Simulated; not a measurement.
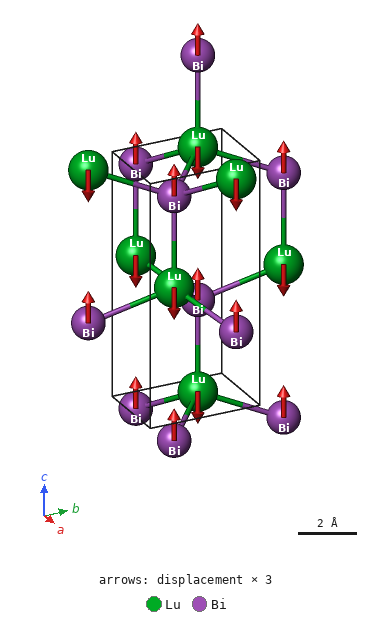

This is a relaxation of a crystal of LuBi (built on the wurtzite type). The starting structure is drawn; red arrows show the displacements (the part carried along by the change of the cell is left out), magnified 3 times.

Style: ball-and-stick. Shown: the cell of the calculation, slightly off an axis.

Computed with an electronic-structure code, DFT, PBE, plane waves, PAW. Set-up: plane-wave cutoff 420 eV; k-point mesh 6 × 6 × 4; occupations fermi dirac; smearing width 0.02 eV; no spin polarisation; cell and atoms relaxed; force threshold 0.005 eV/Å.

Question: What happened in the run?

Answer: The largest moves relative to the cell, 0.39 Å, are those of Lu and Bi atoms. Largest moves by element: Lu 0.39 Å, Bi 0.39 Å. The drawn cell changes as follows: a = b 5.360 → 5.299 Å (−1.1 %), c 8.753 → 6.179 Å (−29.4 %); the volume changes by −31.0 %. Some distances before and after: Bi–Lu 5.471 → 3.089 Å, Bi–Lu 3.283 → 3.060 Å, Bi–Lu 3.283 → 3.089 Å. New bonds form, among them: Bi–Lu (5.47 → 3.09 Å). Bond angles that change, for instance: Bi–Lu–Bi 109.5° → 90.0°, Lu–Bi–Lu 109.5° → 90.0°, Lu–Bi–Lu 109.5° → 120.0°. The space group (tolerance 0.01 Å) goes from P6_3mc (No. 186) to P6_3/mmc (No. 194). Over 9 accepted moves (10 points after the start) the energy falls by 457 meV per atom. Largest force component: 0.066 eV/Å at the start, 0.00023 eV/Å at the end. Pressure: −5.10 GPa at the start and −0.02 GPa at the end. The SCF was repeated once at an unchanged geometry on a basis and grid sized afresh for the cell, which shifted the energy by 0.9 meV per atom at most.

Run time: the PBE relaxation behind this (4 atoms in its input) took 2 min (wall time) on 2 threads of Arm Neoverse V1, with a peak memory of 0.53 GiB. Command: `dft run input.yaml --threads 2 --pin off --max-ram 2211MiB --backend cpu --events-out ev --progress --plain --runs-dir out`. The host was shared, so the time is rough. The program was a development build.
